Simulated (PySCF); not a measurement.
# C5N5V ([V(CN)5]3-): the cost of one run

Programs: PySCF 2.14.0, with routines of our own; each step states its level. All values are computed. Atoms count from 0.

## Step 1: The system as given

11 atoms, charge -3, states of the metal's open shell are computed; geometry from: model start, shaken.

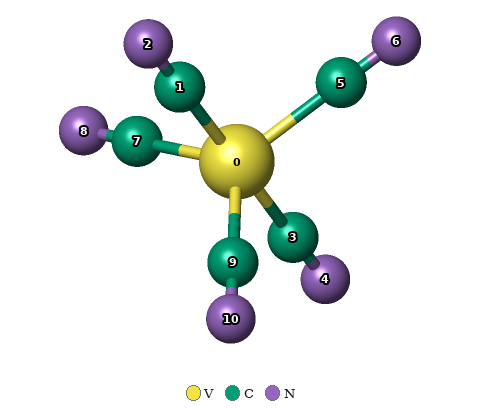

The starting geometry (vanadium yellow, carbon teal, nitrogen purple); sticks join atoms by distance alone.

## Step 2: Optimising the geometry at PBE0-D3(BJ)/def2-SVP

What the job is given:

```
{"job": {"xc": "PBE0", "basis": "def2-SVP", "d3": "d3bj", "grid": 1, "maxiter": 45, "solvent": "water", "kind": "geom"}, "charge": -3, "metal": "V", "open_shell": "d3"}
V      0.000020     0.004480    -0.004110
C     -0.013360    -0.006820     2.115130
N      0.000900     0.020100     3.287620
C     -0.009310     0.007350    -2.124650
N      0.001580    -0.013960    -3.295440
C      2.140430    -0.020160    -0.006860
N      3.266480    -0.019340    -0.027630
C     -1.068530     1.825620     0.004070
N     -1.645150     2.850750    -0.037750
C     -1.073080    -1.845360     0.001700
N     -1.670450    -2.860720    -0.014680
```

Launch:

```bash
$ OMP_NUM_THREADS=1 python lf_run.py task.json out
```

One launch serves the whole session: the jobs run in the order shown.

**Question.** How long does this first job take on 1 thread of Arm Neoverse V1, shared host, and how much memory does it need?

About 9 min, with a peak of 1.4 GiB.
